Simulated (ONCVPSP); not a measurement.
# An ONCV potential for chlorine, from input to tests

Task: generate the file, and judge it by its errors in other configurations, its logarithmic derivatives, its ghosts and its cutoff.

The numbers are computed with ONCVPSP 4.0.1.1 (patched build) (LDA (Perdew-Wang 92), scalar-relativistic, spin-unpolarised reference atom).

## Step 1: Settings

The settings as typed:

```
element                 : chlorine (Cl, Z = 17)
type                    : optimised norm-conserving Vanderbilt (ONCV)
frozen core             : [Ne]
valence charge          : 7
reference configuration : 3s1.75 3p5.25
partial waves           : 3s: rc 1.10 bohr, ncon 5, nbas 9, qcut 5.9 1/bohr, local; 3p: rc 1.25 bohr, ncon 4, nbas 8, qcut 6.5 1/bohr, 2 projectors, debl 3.1 Ha; d scattering state at 0.05 Ha: rc 1.10 bohr, ncon 4, nbas 7, qcut 9 1/bohr, 2 projectors, debl 1.2 Ha
local potential         : the s channel
core correction         : Teter function, fcfact 4.5, rcfact 1.55
```

An earlier all-electron run gives the scale for the radii.

All-electron outer shells of the reference configuration (LDA (PZ), scalar-relativistic, ld1.x):

| shell | level (eV) | outermost node (bohr) | outermost maximum (bohr) |
| --- | --- | --- | --- |
| 2s | -252.06 | 0.12 | 0.36 |
| 2p | -191.96 | – | 0.30 |
| 3s | -20.86 | 0.56 | 1.27 |
| 3p | -8.84 | 0.53 | 1.43 |

## Step 2: Generating the potential

File Cl.dat:

```
# ATOM AND REFERENCE CONFIGURATION
# atsym  z   nc   nv     iexc    psfile
  Cl 17.00    3    2  -001012      upf
#
#   n    l    f
    1    0    2.00
    2    0    2.00
    2    1    6.00
    3    0    1.75
    3    1    5.25
#
# PSEUDOPOTENTIAL AND OPTIMIZATION
# lmax
    2
#
#   l,   rc,      ep,       ncon, nbas, qcut
    0    1.10    0.00    5    9    5.90
    1    1.25    0.00    4    8    6.50
    2    1.10    0.05    4    7    9.00
#
# LOCAL POTENTIAL
# lloc, lpopt,  rc(5),   dvloc0
    0    5    1.10    0.00
#
# VANDERBILT-KLEINMAN-BYLANDER PROJECTORs
# l, nproj, debl
    0    0    1.40
    1    2    3.10
    2    2    1.20
#
# MODEL CORE CHARGE
# icmod, fcfact, rcfact
    3    4.50    1.55
#
# LOG DERIVATIVE ANALYSIS
# epsh1, epsh2, depsh
   -2.00    5.00    0.02
#
# OUTPUT GRID
# rlmax, drl
    6.00    0.01
#
# TEST CONFIGURATIONS
# ncnf
    4
# nvcnf
#   n    l    f
    2
    3    0    2.00
    3    1    5.00
#
    2
    3    0    2.00
    3    1    4.00
#
    2
    3    0    2.00
    3    1    3.00
#
    2
    3    0    1.00
    3    1    6.00
#
```

Run with:

```console
$ oncvpsp.x < Cl.dat > Cl.out
```

What the program wrote to Cl.out (without the consistency checks and plot data):

```text
ONCVPSP  (Optimized Norm-Conservinng Vanderbilt PSeudopotential)
scalar-relativistic version 4.0.1.1, modified

#   n    l    f        energy (Ha)
    1    0    2.00    -1.0077628E+02
    2    0    2.00    -9.2628626E+00
    2    1    6.00    -7.0541336E+00
    3    0    1.75    -7.6657237E-01
    3    1    5.25    -3.2479504E-01

Reference configufation results
  iterations    22
  all-electron total energy (Ha)   -4.60006827D+02

Begin loop to  construct optimized pseudo wave functions
and semi-local pseudopoentials for all angular momenta

Calculating optimized projector #   1

 for l=   0

    Fraction of norm inside rc  0.233140
    Optimizing pswf for qcut=   5.91 a_B^-1,  ecut=  17.47 Ha
    Residual kinetic energy error=  5.45D-03 Ha

    Energy error per electron        Cutoff
         Ha          eV             Ha
         0.01000     0.27211       11.46
         0.00100     0.02721      150.33
         0.00010     0.00272      186.55
         0.00001     0.00027      206.80

   Wellstate for l =  1  n =  5
     eigenvalue =   2.7752
     asymptotic potential =   3.2752
     half-point radius =  3.1855

Calculating optimized projector #   1

 for l=   1

    Fraction of norm inside rc  0.238796
    Optimizing pswf for qcut=   6.52 a_B^-1,  ecut=  21.23 Ha
    Residual kinetic energy error=  4.05D-05 Ha

    Energy error per electron        Cutoff
         Ha          eV             Ha
         0.01000     0.27211        5.39
         0.00100     0.02721       10.58
         0.00010     0.00272       19.08
         0.00001     0.00027       36.35

Calculating optimized projector #   2

 for l=   1

    Fraction of norm inside rc  0.091661
    Optimizing pswf for qcut=   6.52 a_B^-1,  ecut=  21.23 Ha
    Residual kinetic energy error=  2.09D-03 Ha

    Energy error per electron        Cutoff
         Ha          eV             Ha
         0.01000     0.27211        7.56
         0.00100     0.02721       60.97
         0.00010     0.00272      164.81
         0.00001     0.00027      188.49

   Wellstate for l =  2  n =  3
     eigenvalue =   0.0500
     asymptotic potential =   0.5500
     half-point radius = 37.8437

   Wellstate for l =  2  n =  4
     eigenvalue =   1.2500
     asymptotic potential =   1.7500
     half-point radius =  3.6334

Calculating optimized projector #   1

 for l=   2

    Fraction of norm inside rc  0.000470
    Optimizing pswf for qcut=   9.02 a_B^-1,  ecut=  40.66 Ha
    Residual kinetic energy error=  1.79D-06 Ha

    Energy error per electron        Cutoff
         Ha          eV             Ha
         0.01000     0.27211        0.19
         0.00100     0.02721        5.71
         0.00010     0.00272       18.93
         0.00001     0.00027       31.96

Calculating optimized projector #   2

 for l=   2

    Fraction of norm inside rc  0.128197
    Optimizing pswf for qcut=   9.02 a_B^-1,  ecut=  40.66 Ha
    Residual kinetic energy error=  9.25D-04 Ha

    Energy error per electron        Cutoff
         Ha          eV             Ha
         0.01000     0.27211       28.65
         0.00100     0.02721       40.31
         0.00010     0.00272       69.26
         0.00001     0.00027      134.74

Construct Vanderbilt / Kleinmman-Bylander projectors

B matrix Hermiticity error, ll=   1
   1   2   -1.7797E-04

  Orthonormal projector coefficients  1.4451E+01 -4.2267E+00

B matrix Hermiticity error, ll=   2
   1   2    2.2508E-06

  Orthonormal projector coefficients -1.6881E+01 -5.7823E+00

Model core correction analysis
  based on d2Exc/dn_idn_j

d2excae - all-electron derivatives

   -3.338777D-02   -2.817310D-02
   -2.817375D-02   -2.614259D-02

d2excps - pseudofunction derivatives with no core correction

   -3.776959D-02   -3.132838D-02
   -3.132949D-02   -2.834455D-02

rms 2nd derivative error    3.315249E-03

rmatch, rhocmatch    0.8296    3.0107

Teter function model core charge with specified parameters

d2excps - pseudofunction derivatives with core correction

   -3.205107D-02   -2.738236D-02
   -2.738275D-02   -2.559667D-02

rms 2nd derivative error    9.131992E-04

Pseudoatom total energy  -14.954684

Diagnostic tests using Vanderbilt-Kleinman-Bylander pseudopotentials
  1 or more projectors used as specified by nproj input data

   l    rcore       rmatch      e in        delta e   norm test  slope test

   0   1.1055163   1.1390821  -0.7665724  -0.0000047   1.0000032   0.9999863

   1   1.2534953   1.2915542  -0.3247950   0.0000028   1.0000444   1.0000157
   1   1.2534953   1.2915542   2.7752050   0.0000122   1.0002289   1.0002289

   2   1.1055163   1.1390821   0.0500000   0.0000325   1.0000993   1.0000993
   2   1.1055163   1.1390821   1.2500000   0.0000409   1.0001370   1.0001370

 Testing for bound ghosts
   n   l    E NL Schr. Eq   E Basis Diag.   E Cutoff

   2   1       -0.324792       -0.286447    191.27

 Testing for highly-localized positive-energy ghosts
       l    <radius>/rc     E Basis Diag.   E Cutoff

Test configuration 0

   n   l     f        eae           eps        diff
   1   0  2.0000 -100.77628442
   2   0  2.0000   -9.26286258
   2   1  6.0000   -7.05413356
   3   0  1.7500   -0.76657237   -0.76657710   -4.74D-06
   3   1  5.2500   -0.32479504   -0.32479224    2.80D-06

    Total energies and differences
      AE_ref= -4.60006827D+02  AE_tst= -4.60006827D+02  dif=  0.00D+00
      PS_ref= -1.49546837D+01  PS_tst= -1.49546837D+01  dif= -5.33D-15
      PSP excitation error=  5.33D-15

Test configuration 1

   n   l     f        eae           eps        diff
   1   0  2.0000 -100.76402310
   2   0  2.0000   -9.25055455
   2   1  6.0000   -7.04205294
   3   0  2.0000   -0.76043264   -0.76042735    5.29D-06
   3   1  5.0000   -0.31977735   -0.31977096    6.39D-06

    Total energies and differences
      AE_ref= -4.60006827D+02  AE_tst= -4.60117130D+02  dif= -1.10D-01
      PS_ref= -1.49546837D+01  PS_tst= -1.50649894D+01  dif= -1.10D-01
      PSP excitation error=  3.23D-06

Test configuration 2

   n   l     f        eae           eps        diff
   1   0  2.0000 -101.24470841
   2   0  2.0000   -9.72090629
   2   1  6.0000   -7.51365095
   3   0  2.0000   -1.17825660   -1.17816602    9.06D-05
   3   1  4.0000   -0.71696583   -0.71682060    1.45D-04

    Total energies and differences
      AE_ref= -4.60006827D+02  AE_tst= -4.59603778D+02  dif=  4.03D-01
      PS_ref= -1.49546837D+01  PS_tst= -1.45516493D+01  dif=  4.03D-01
      PSP excitation error=  1.54D-05

Test configuration 3

   n   l     f        eae           eps        diff
   1   0  2.0000 -101.81734296
   2   0  2.0000  -10.27348104
   2   1  6.0000   -8.06855908
   3   0  2.0000   -1.64897966   -1.64863312    3.47D-04
   3   1  3.0000   -1.16732224   -1.16671912    6.03D-04

    Total energies and differences
      AE_ref= -4.60006827D+02  AE_tst= -4.58665684D+02  dif=  1.34D+00
      PS_ref= -1.49546837D+01  PS_tst= -1.36138213D+01  dif=  1.34D+00
      PSP excitation error=  2.81D-04

Test configuration 4

   n   l     f        eae           eps        diff
   1   0  2.0000 -100.81191009
   2   0  2.0000   -9.29880073
   2   1  6.0000   -7.08935939
   3   0  1.0000   -0.78438319   -0.78442803   -4.48D-05
   3   1  6.0000   -0.33937984   -0.33939408   -1.42D-05

    Total energies and differences
      AE_ref= -4.60006827D+02  AE_tst= -4.59674278D+02  dif=  3.33D-01
      PS_ref= -1.49546837D+01  PS_tst= -1.46221144D+01  dif=  3.33D-01
      PSP excitation error= -1.98D-05
```

Wall time 2.8 s (1 thread of Neoverse-V2, shared host).

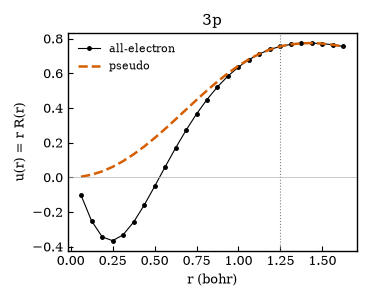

Bound waves of the atom and their pseudo partners (3p), with the matching radii dotted. The curves join 26 sampled radii.

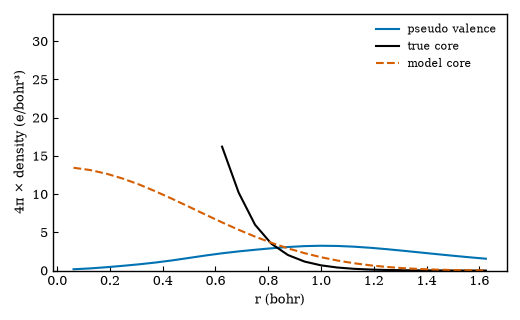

Valence density, true core and model core. The true core is left out near the nucleus, where the program caps it.

## Step 3: The configuration tests of the same run

Excitation and ionisation energies from 3s1.75 3p5.25, with the error of the potential.

```tsv
valence configuration	charge	ΔE all-electron (eV)	error AE − PS (meV)
3s2 3p5	0	-3.001	+0.1
3s2 3p4	+1	10.968	+0.4
3s2 3p3	+2	36.494	+7.6
3s1 3p6	0	9.049	-0.5
```

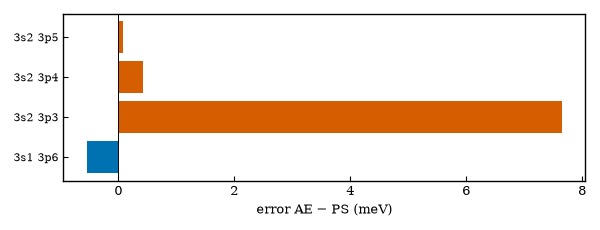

Error of the potential in each test configuration.

## Step 4: Logarithmic derivatives

Taken from the files of the generation run. The phase is arctan(r·R′/R) of the radial function R, unwrapped, with energies in Ha. A pole is an energy at which the radial function vanishes at the test radius. The pseudo phase is shifted by a multiple of π to meet the all-electron one at the reference energy. Levels narrower than the energy grid can be missing from the poles. The last column is the largest difference on the grid between −0.5 and +0.5 Ha.

```tsv
channel	radius (bohr)	reference (Ha)	poles AE	poles PS	window around the reference with phases within 0.05 rad (Ha)	largest difference near zero (rad)
s	1.12	-0.77	none	4.81	below 3.5	0.011
p	1.27	-0.32	4.24	4.23	the whole range	0.000
d	1.12	0.05	none	none	the whole range	0.000
```

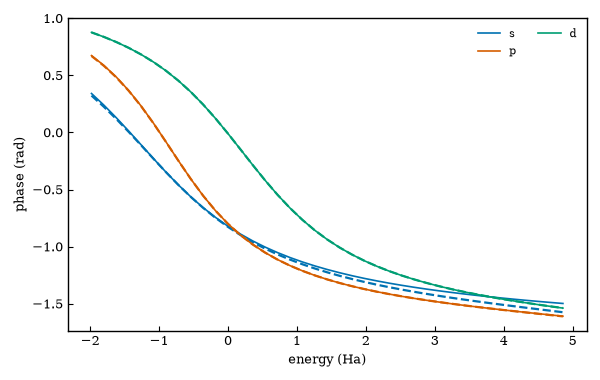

Phases by channel: all-electron solid, pseudo dashed.

## Step 5: Convergence and ghost test

From the same output: the cutoffs (Ha) at which the residual kinetic energy of the hardest occupied pseudo-wave falls to 1 and 0.1 mHa per electron are 150 Ha and 187 Ha.

The program's own ghost test: no bound ghost flagged; no localised positive-energy state flagged.

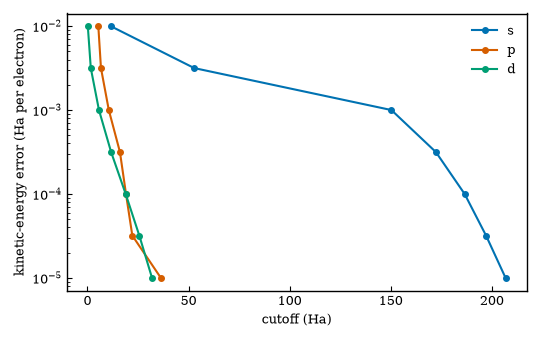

Convergence profile of the first projector's wave in each channel.

## Step 6: What came out

| quantity | value |
| --- | --- |
| cutoffs for 1 and 0.1 mHa per electron, occupied waves | 150 Ha and 187 Ha |
| bound ghosts | none found |
| GHOST(+) flags | none at low energy |
| largest test error (AE − PS) | +7.6 meV, for 3s2 3p3 |
| largest phase difference near zero energy, channels read | 0.011 rad |
| rms error of d²Exc/dn², without and with the model core | 3.32 and 0.91 mHa |

The worst unpolarised test, 3s2 3p3, is off by 7.6 meV on 36.5 eV; by total energies transferability rates as good. The potential is very hard: the looser tolerance needs 150 Ha. At the looser tolerance the 3s wave is the slowest; 3p needs 11 Ha. It is free of bound ghosts as far as tested. Near zero energy the phases of the channels with partial waves agree within 0.011 rad. All of this concerns the isolated atom, not yet a solid.
